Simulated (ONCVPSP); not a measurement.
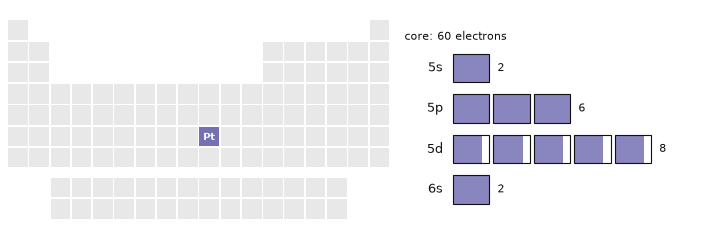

**Figure 1.** Left, the place of platinum in the periodic table; right, the valence shells of the reference configuration: a box for each of the 2l + 1 orbitals, shaded by the share of the shell that is filled, with the electron count at the right.

Pseudopotential generation for Pt (part 1 of 2)

- system: platinum (Pt, Z = 78), core [Kr] 4d10 4f14, reference valence 5s2 5p6 5d8 6s2, valence charge 18.
- method: ONCV potential, PBEsol, scalar-relativistic, made with ONCVPSP 4.0.1

Input file:
```
# ATOM AND REFERENCE CONFIGURATION
# atsym  z   nc   nv     iexc    psfile
  Pt 78.00   10    4  -116133      upf
#
#   n    l    f
    1    0    2.00
    2    0    2.00
    2    1    6.00
    3    0    2.00
    3    1    6.00
    3    2   10.00
    4    0    2.00
    4    1    6.00
    4    2   10.00
    4    3   14.00
    5    0    2.00
    5    1    6.00
    5    2    8.00
    6    0    2.00
#
# PSEUDOPOTENTIAL AND OPTIMIZATION
# lmax
    3
#
#   l,   rc,      ep,       ncon, nbas, qcut
    0    1.55    0.00    3    6    6.90
    1    1.10    0.00    4    8    6.10
    2    2.25    0.00    4    8    6.30
    3    1.75    0.23    4    8    6.70
#
# LOCAL POTENTIAL
# lloc, lpopt,  rc(5),   dvloc0
    4    4    0.80    3.00
#
# VANDERBILT-KLEINMAN-BYLANDER PROJECTORs
# l, nproj, debl
    0    2    2.00
    1    2    1.20
    2    2    0.70
    3    3    0.60
#
# MODEL CORE CHARGE
# icmod, fcfact, rcfact
    4    0.45    0.00
#
# LOG DERIVATIVE ANALYSIS
# epsh1, epsh2, depsh
   -5.00    5.00    0.04
#
# OUTPUT GRID
# rlmax, drl
    6.00    0.01
#
# TEST CONFIGURATIONS
# ncnf
    4
# nvcnf
#   n    l    f
    4
    5    0    2.00
    5    1    6.00
    5    2    9.00
    6    0    1.00
#
    4
    5    0    2.00
    5    1    6.00
    5    2    9.00
    6    0    0.00
#
    4
    5    0    2.00
    5    1    6.00
    5    2    8.00
    6    0    0.00
#
    4
    5    0    1.00
    5    1    6.00
    5    2    9.00
    6    0    1.00
#
```

Hardware: 1 CPU thread, shared host.

Launched with:
```bash
oncvpsp.x < Pt.dat > Pt.out
```

Output (extracts):
```
ONCVPSP  (Optimized Norm-Conservinng Vanderbilt PSeudopotential)
scalar-relativistic version 4.0.1

#   n    l    f        energy (Ha)
    1    0    2.00    -2.8816661E+03
    2    0    2.00    -5.0632742E+02
    2    1    6.00    -4.3881793E+02
    3    0    2.00    -1.1900555E+02
    3    1    6.00    -9.9350694E+01
    3    2   10.00    -7.8044164E+01
    4    0    2.00    -2.5641836E+01
    4    1    6.00    -1.9196786E+01
    4    2   10.00    -1.1375031E+01
    4    3   14.00    -2.6820478E+00
    5    0    2.00    -3.8447030E+00
    5    1    6.00    -2.1540746E+00
    5    2    8.00    -2.9661290E-01
    6    0    2.00    -2.4064989E-01

Reference configufation results
  iterations    25
  all-electron total energy (Ha)   -1.84083283D+04

Begin loop to  construct optimized pseudo wave functions
and semi-local pseudopoentials for all angular momenta

Calculating optimized projector #   1

 for l=   0

    Fraction of norm inside rc  0.959401
    Optimizing pswf for qcut=   6.91 a_B^-1,  ecut=  23.88 Ha
    Residual kinetic energy error=  3.99D-05 Ha

    Energy error per electron        Cutoff
         Ha          eV             Ha
         0.01000     0.27211       13.56
         0.00100     0.02721       18.57
         0.00010     0.00272       22.30
         0.00001     0.00027       47.77

Calculating optimized projector #   2

 for l=   0

    Fraction of norm inside rc  0.070059
    Optimizing pswf for qcut=   6.91 a_B^-1,  ecut=  23.88 Ha
    Residual kinetic energy error=  4.87D-05 Ha

    Energy error per electron        Cutoff
         Ha          eV             Ha
         0.01000     0.27211       10.78
         0.00100     0.02721       18.27
         0.00010     0.00272       22.57
         0.00001     0.00027       46.59

WARNING wellstate: negative energy specified for n= 6 l=  1
WARNING scattering state with energy  0.25000000
WARNING will be used for the first projector

   Wellstate for l =  1  n =  6
     eigenvalue =   0.2500
     asymptotic potential =   0.7500
     half-point radius =  3.5232

Calculating optimized projector #   1

 for l=   1

    Fraction of norm inside rc  0.539108
    Optimizing pswf for qcut=   6.09 a_B^-1,  ecut=  18.53 Ha
    Residual kinetic energy error=  3.75D-02 Ha

    Energy error per electron        Cutoff
         Ha          eV             Ha
         0.01000     0.27211       50.37
         0.00100     0.02721      155.76
         0.00010     0.00272      179.69
         0.00001     0.00027      243.31

Calculating optimized projector #   2

 for l=   1

    Fraction of norm inside rc  0.056420
    Optimizing pswf for qcut=   6.09 a_B^-1,  ecut=  18.53 Ha
    Residual kinetic energy error=  7.45D-03 Ha

    Energy error per electron        Cutoff
         Ha          eV             Ha
         0.01000     0.27211       12.16
         0.00100     0.02721       52.47
         0.00010     0.00272      202.01
         0.00001     0.00027      237.05

   Wellstate for l =  2  n =  6
     eigenvalue =   0.4034
     asymptotic potential =   0.9034
     half-point radius =  5.3592

Calculating optimized projector #   1

 for l=   2

    Fraction of norm inside rc  0.834059
    Optimizing pswf for qcut=   6.29 a_B^-1,  ecut=  19.79 Ha
    Residual kinetic energy error=  9.56D-06 Ha

    Energy error per electron        Cutoff
         Ha          eV             Ha
         0.01000     0.27211       12.52
         0.00100     0.02721       15.40
         0.00010     0.00272       17.63
         0.00001     0.00027       20.58

Calculating optimized projector #   2

 for l=   2

    Fraction of norm inside rc  0.101207
    Optimizing pswf for qcut=   6.29 a_B^-1,  ecut=  19.79 Ha
    Residual kinetic energy error=  5.52D-06 Ha

    Energy error per electron        Cutoff
         Ha          eV             Ha
         0.01000     0.27211       10.85
         0.00100     0.02721       14.38
         0.00010     0.00272       17.04
         0.00001     0.00027       19.56

   Wellstate for l =  3  n =  5
     eigenvalue =   0.2300
     asymptotic potential =   0.7300
     half-point radius = 12.3910

   Wellstate for l =  3  n =  6
     eigenvalue =   0.8300
     asymptotic potential =   1.3300
     half-point radius =  6.9817

   Wellstate for l =  3  n =  7
     eigenvalue =   1.4300
     asymptotic potential =   1.9300
     half-point radius =  6.5235

Calculating optimized projector #   1

 for l=   3

    Fraction of norm inside rc  0.000878
    Optimizing pswf for qcut=   6.70 a_B^-1,  ecut=  22.47 Ha
    Residual kinetic energy error=  7.28D-07 Ha

    Energy error per electron        Cutoff
         Ha          eV             Ha
         0.01000     0.27211        0.73
         0.00100     0.02721        2.81
         0.00010     0.00272        8.98
         0.00001     0.00027       15.82

Calculating optimized projector #   2

 for l=   3

    Fraction of norm inside rc  0.046400
    Optimizing pswf for qcut=   6.70 a_B^-1,  ecut=  22.47 Ha
    Residual kinetic energy error=  3.04D-04 Ha

    Energy error per electron        Cutoff
         Ha          eV             Ha
         0.01000     0.27211        9.02
         0.00100     0.02721       18.26
         0.00010     0.00272       27.41
         0.00001     0.00027       97.09

Calculating optimized projector #   3

 for l=   3

    Fraction of norm inside rc  0.097301
    Optimizing pswf for qcut=   6.70 a_B^-1,  ecut=  22.47 Ha
    Residual kinetic energy error=  1.46D-03 Ha

    Energy error per electron        Cutoff
         Ha          eV             Ha
         0.01000     0.27211       14.42
         0.00100     0.02721       24.20
         0.00010     0.00272      121.42
         0.00001     0.00027      142.12

Construct Vanderbilt / Kleinmman-Bylander projectors

B matrix Hermiticity error, ll=   0
   1   2    6.2448E-04

  Orthonormal projector coefficients  1.7898E+01  2.9039E+00

B matrix Hermiticity error, ll=   1
   1   2    4.1377E-04

  Orthonormal projector coefficients  2.6919E+01  9.7689E+00

B matrix Hermiticity error, ll=   2
   1   2    6.7440E-05

  Orthonormal projector coefficients  7.6156E+00 -1.5490E+00

B matrix Hermiticity error, ll=   3
   1   2    1.0134E-06
   1   3   -3.2054E-06
   2   3    1.2578E-05

  Orthonormal projector coefficients -6.2136E+01  2.0685E+01  2.0659E+00

Model core correction analysis
  based on d2Exc/dn_idn_j

d2excae - all-electron derivatives

   -2.896605D-02   -2.510747D-02   -1.276886D-02   -1.706214D-03
   -2.510753D-02   -2.460567D-02   -1.571818D-02   -2.491823D-03
   -1.276895D-02   -1.571823D-02   -1.725838D-02   -9.965153D-03
   -1.706214D-03   -2.491736D-03   -9.963851D-03   -2.378313D-02

d2excps - pseudofunction derivatives with no core correction

   -5.266872D-02   -3.432120D-02   -1.458642D-02   -3.838804D-03
   -3.432221D-02   -3.180489D-02   -1.792785D-02   -3.137765D-03
   -1.458660D-02   -1.792803D-02   -1.853460D-02   -1.016368D-02
   -3.840142D-03   -3.137713D-03   -1.016238D-02   -2.397494D-02

rms 2nd derivative error    7.121721E-03

rmatch, rhocmatch    0.8262   16.3832

Coarse scan for minimum error
  matrix elements: rms 2nd-derivative errors (mHa)
  column index : amplitude prefactor to rhocmatch
  row index : scale prefactor to rmatch

         1.500  2.000  2.500  3.000  3.500  4.000  4.500  5.000  5.500  6.000

  1.0    4.728  4.306  3.958  3.662  3.405  3.178  2.976  2.793  2.627  2.475
  1.1    4.260  3.744  3.314  2.949  2.632  2.353  2.106  1.886  1.689  1.512
  1.2    3.774  3.162  2.654  2.223  1.851  1.530  1.251  1.015  0.823  0.683
  1.3    3.281  2.580  2.001  1.517  1.115  0.799  0.601  0.570  0.686  0.868
  1.4    2.796  2.019  1.397  0.922  0.653  0.685  0.915  1.200  1.487  1.763
  1.5    2.337  1.521  0.953  0.761  0.971  1.329  1.702  2.059  2.392  2.703
  1.6    1.929  1.165  0.914  1.189  1.634  2.088  2.514  2.906  3.268  3.600
  1.7    1.608  1.079  1.281  1.792  2.328  2.829  3.286  3.702  4.082  4.429
  1.8    1.421  1.284  1.788  2.405  2.991  3.522  4.000  4.431  4.822  5.177
  1.9    1.400  1.647  2.312  2.991  3.607  4.158  4.649  5.089  5.485  5.844

Nelder-Mead iteration
 converged in   8 steps
amplitude prefactor, scale prefactor
    5.1172    1.2828

Optimized Teter model core charge

d2excps - pseudofunction derivatives with core correction

   -2.947739D-02   -2.431057D-02   -1.195180D-02   -1.974208D-03
   -2.431051D-02   -2.564240D-02   -1.610000D-02   -2.471243D-03
   -1.195182D-02   -1.610005D-02   -1.803697D-02   -1.001816D-02
   -1.974207D-03   -2.471152D-03   -1.001686D-02   -2.381627D-02

rms 2nd derivative error    5.585034E-04

Pseudoatom total energy -120.404895

Diagnostic tests using Vanderbilt-Kleinman-Bylander pseudopotentials
  1 or more projectors used as specified by nproj input data

   l    rcore       rmatch      e in        delta e   norm test  slope test

   0   1.5577201   1.6050159  -3.8447030   0.0000252   1.0002760   1.0002631
   0   1.5577201   1.6050159  -0.2406499   0.0000098   1.0000718   1.0000416

   1   1.1010488   1.1344790  -2.1540746  -0.0000416   1.0002172   1.0002778
   1   1.1010488   1.1344790   0.2500000   0.0000081   1.0005831   1.0005831

   2   2.2571698   2.3257024  -0.2966129  -0.0000027   1.0001041   1.0001080
   2   2.2571698   2.3257024   0.4033871  -0.0000014   1.0002065   1.0002065

   3   1.7556949   1.8090016   0.2300000   0.0000216   1.0001051   1.0001051
   3   1.7556949   1.8090016   0.8300000   0.0000284   1.0001318   1.0001318
   3   1.7556949   1.8090016   1.4300000   0.0000328   1.0001603   1.0001603

 Testing for bound ghosts
   n   l    E NL Schr. Eq   E Basis Diag.   E Cutoff

   1   0       -3.844678       -3.844484     53.21
   2   0       -0.240640       -0.189321     53.21

   2   1       -2.154116       -2.152924    248.99

   3   2       -0.296616       -0.296444     67.77

       3                       -1.890920    158.79  WARNING - GHOST(-)

 Testing for highly-localized positive-energy ghosts
       l    <radius>/rc     E Basis Diag.   E Cutoff

       0        0.262323        1.945539     53.21  WARNING - GHOST(+)

       2        0.990431        8.720968     67.77  WARNING - GHOST(+)

       3        0.519826       24.770365    158.79  WARNING - GHOST(+)

       3        0.419350       48.492735    158.79  WARNING - GHOST(+)

       3        0.340593       75.638563    158.79  WARNING - GHOST(+)

Test configuration 0

   n   l     f        eae           eps        diff
   1   0  2.0000-2881.66609949
   2   0  2.0000 -506.32741721
   2   1  6.0000 -438.81792590
   3   0  2.0000 -119.00555116
   3   1  6.0000  -99.35069394
   3   2 10.0000  -78.04416423
   4   0  2.0000  -25.64183586
   4   1  6.0000  -19.19678649
   4   2 10.0000  -11.37503069
   4   3 14.0000   -2.68204777
   5   0  2.0000   -3.84470302   -3.84467778    2.52D-05
   5   1  6.0000   -2.15407461   -2.15411619   -4.16D-05
   5   2  8.0000   -0.29661290   -0.29661556   -2.66D-06
   6   0  2.0000   -0.24064989   -0.24064008    9.81D-06

    Total energies and differences
      AE_ref= -1.84083283D+04  AE_tst= -1.84083283D+04  dif=  0.00D+00
      PS_ref= -1.20404895D+02  PS_tst= -1.20404895D+02  dif=  2.84D-14
      PSP excitation error= -2.84D-14

Test configuration 1

   n   l     f        eae           eps        diff
   1   0  2.0000-2881.56410020
   2   0  2.0000 -506.22110922
   2   1  6.0000 -438.71173483
   3   0  2.0000 -118.90040524
   3   1  6.0000  -99.24555742
   3   2 10.0000  -77.93861075
   4   0  2.0000  -25.53728080
   4   1  6.0000  -19.09220034
   4   2 10.0000  -11.27029216
   4   3 14.0000   -2.57756213
   5   0  2.0000   -3.74408267   -3.74746547   -3.38D-03
   5   1  6.0000   -2.05947307   -2.06032476   -8.52D-04
   5   2  9.0000   -0.22664960   -0.22684696   -1.97D-04
   6   0  1.0000   -0.20938898   -0.20931256    7.64D-05

    Total energies and differences
      AE_ref= -1.84083283D+04  AE_tst= -1.84083646D+04  dif= -3.63D-02
      PS_ref= -1.20404895D+02  PS_tst= -1.20441222D+02  dif= -3.63D-02
      PSP excitation error=  3.16D-05

Test configuration 2

   n   l     f        eae           eps        diff
   1   0  2.0000-2881.86673913
   2   0  2.0000 -506.52089190
   2   1  6.0000 -439.01158163
   3   0  2.0000 -119.20092683
   3   1  6.0000  -99.54608393
   3   2 10.0000  -78.23886955
   4   0  2.0000  -25.83826087
   4   1  6.0000  -19.39316677
   4   2 10.0000  -11.57116292
   4   3 14.0000   -2.87853606
   5   0  2.0000   -4.04671639   -4.05276455   -6.05D-03
   5   1  6.0000   -2.36403297   -2.36568940   -1.66D-03
   5   2  9.0000   -0.52674491   -0.52717999   -4.35D-04

    Total energies and differences
      AE_ref= -1.84083283D+04  AE_tst= -1.84080255D+04  dif=  3.03D-01
      PS_ref= -1.20404895D+02  PS_tst= -1.20102074D+02  dif=  3.03D-01
      PSP excitation error= -7.61D-05

Test configuration 3

   n   l     f        eae           eps        diff
   1   0  2.0000-2882.33884948
   2   0  2.0000 -506.99434441
   2   1  6.0000 -439.48499977
   3   0  2.0000 -119.67335340
   3   1  6.0000 -100.01850527
   3   2 10.0000  -78.71152594
   4   0  2.0000  -26.31018571
   4   1  6.0000  -19.86507240
   4   2 10.0000  -12.04307914
   4   3 14.0000   -3.35007526
   5   0  2.0000   -4.51390262   -4.51967748   -5.77D-03
   5   1  6.0000   -2.82493968   -2.82673180   -1.79D-03
   5   2  8.0000   -0.95216220   -0.95250230   -3.40D-04

    Total energies and differences
      AE_ref= -1.84083283D+04  AE_tst= -1.84072906D+04  dif=  1.04D+00
      PS_ref= -1.20404895D+02  PS_tst= -1.19366675D+02  dif=  1.04D+00
      PSP excitation error= -6.05D-04

Test configuration 4

   n   l     f        eae           eps        diff
   1   0  2.0000-2882.17331674
   2   0  2.0000 -506.80366416
   2   1  6.0000 -439.29536089
   3   0  2.0000 -119.47614616
   3   1  6.0000  -99.82138356
   3   2 10.0000  -78.51390286
   4   0  2.0000  -26.11266077
   4   1  6.0000  -19.66710294
   4   2 10.0000  -11.84329161
   4   3 14.0000   -3.14412378
   5   0  1.0000   -4.25700952   -4.30582395   -4.88D-02
   5   1  6.0000   -2.54851739   -2.56438578   -1.59D-02
   5   2  9.0000   -0.64778455   -0.64697954    8.05D-04
   6   0  1.0000   -0.52141711   -0.52442160   -3.00D-03

    Total energies and differences
      AE_ref= -1.84083283D+04  AE_tst= -1.84043748D+04  dif=  3.95D+00
      PS_ref= -1.20404895D+02  PS_tst= -1.16422693D+02  dif=  3.98D+00
      PSP excitation error= -2.87D-02
```

(Continued in part 2.) Outcome of the run: generated, with a ghost state.

Cost: the ONCVPSP run behind this took 8.4 s on one thread (processor not recorded).
